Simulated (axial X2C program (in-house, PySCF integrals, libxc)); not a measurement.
## Relativistic diatomic calculation for ZrC⁻

- system: ZrC⁻, single determinant with M_S = 1/2 and |Λ| = 0.
- method: BLYP, spin-free X2C-1e, Zr dyall-acv3z, C dyall-av3z (cores contracted) (axial X2C program (in-house, PySCF integrals, libxc))

### Input file
```
{"zs": [40, 6], "q": -1, "bas": ["dyall-acv3z", "dyall-av3z"], "levels": ["PBE0", "HF", "BLYP"], "cc": true, "r0": 1.94, "thr": -1.0, "nmax": 90, "npts": 10, "nst": 2, "ntry": 6}
```

The line is the task of a batch: nuclear charges, charge, bases, the levels to run, a first guess of the distance and further settings. This report covers BLYP without spin-orbit coupling. The log is that of the reference distance 1.796 Å.

Launched within a batch (the task file carries these settings):
```bash
python <driver script> task.json out
```

### The program's output
```
spin-free X2C-1e  BLYP
basis functions 228  fitting functions 1059  grid points 5075
iter        total energy     max residual
   1      -3636.495302673     1.19e-01
   2      -3636.456076247     5.51e-02
   3      -3635.787963209     2.27e-01
   4      -3636.423958353     5.78e-02
   5      -3636.448892030     6.24e-02
   6      -3636.500166167     2.15e-02
   7      -3636.505176529     1.37e-02
   8      -3636.508993678     5.35e-03
   9      -3636.509445529     6.88e-04
  10      -3636.509416752     1.27e-03
  11      -3636.509465408     4.33e-04
  12      -3636.509471983     2.17e-04
  13      -3636.509472398     8.12e-05
  14      -3636.509472763     2.51e-05
  15      -3636.509472780     5.47e-06
  16      -3636.509472782     1.15e-06
converged
one-electron -5168.43846760  Coulomb 1581.94115334  exact exchange 0.00000000  xc functional -120.72626243  nuclear repulsion 70.71410391
```

### The points of the curve

| R (Å) | E (hartree) | dipole (D; origin at the first atom, positive when the second is positive) | highest filled (eV) | lowest empty (eV) |
| --- | --- | --- | --- | --- |
| 1.562 | −3636.463059 | −2.43 | 0.81 | 1.32 |
| 1.634 | −3636.488083 | −3.02 | 0.79 | 1.21 |
| 1.688 | −3636.499561 | −3.12 | 0.77 | 1.12 |
| 1.742 | −3636.506323 | −2.97 | 0.74 | 1.02 |
| 1.796 | −3636.509473 | −2.66 | 0.69 | 0.92 |
| 1.859 | −3636.509914 | −2.25 | 0.63 | 0.84 |
| 1.922 | −3636.507888 | −2.59 | 0.59 | 0.88 |
| 2.002 | −3636.501477 | −3.28 | 0.52 | 0.97 |
| 2.101 | −3636.489292 | −3.98 | 0.54 | 1.06 |
| 2.245 | −3636.467045 | −4.75 | 0.72 | 1.15 |

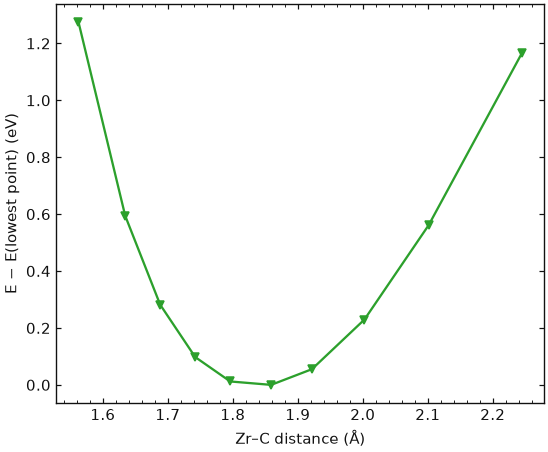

Fig. 1: Energy at 10 bond lengths, for one set of occupations held fixed; the line joins the points. The lowest point is at 1.86 Å; the points are too few or too rough near it for spectroscopic constants. The lowest point lies 5.19 eV below Zr + C⁻.

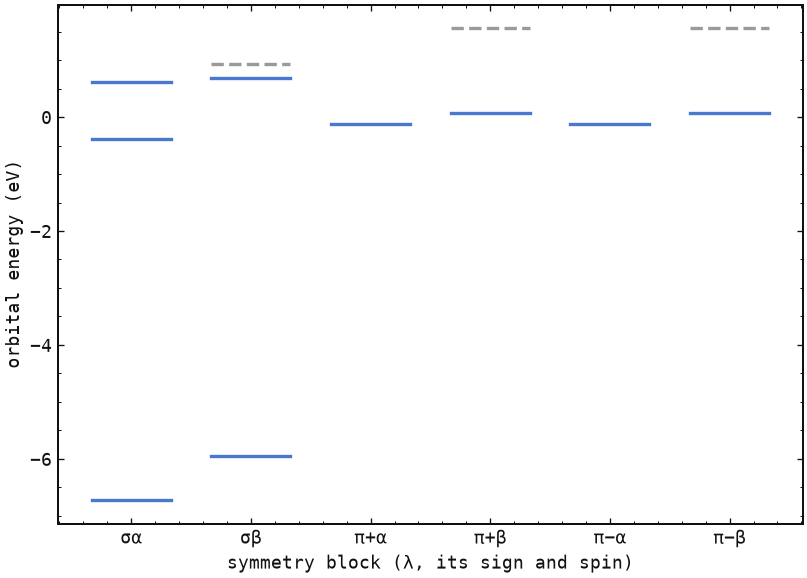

Fig. 2: Orbital energies near the frontier at 1.80 Å, filled (solid) and empty (dashed); a label such as π−α means λ = −1 and α spin. The highest filled orbital (σβ; 54 % Zr s, 22 % Zr d) lies at 0.69 eV, the lowest empty one (σβ; 42 % C p, 24 % Zr p) at 0.92 eV. A filled level above zero is held only by the finite basis .

### Key numbers

| quantity | value |
| --- | --- |
| outcome | converged; a filled level lies above zero |
| largest ⟨S²⟩ along the curve | 0.85 |
| hardware | 1 thread of Arm Neoverse V1, 112 GiB of memory available, shared host |
| wall time | 6.8 s |
| peak memory | 0.65 GiB |

### Remarks

The highest filled level (BLYP, up to 0.81 eV) lies above zero. That is common for anions, where the functional's self-interaction leaves the outer electrons unbound; only the finite basis holds them, so such levels depend on it. Caveats: curve is not smooth near the minimum.
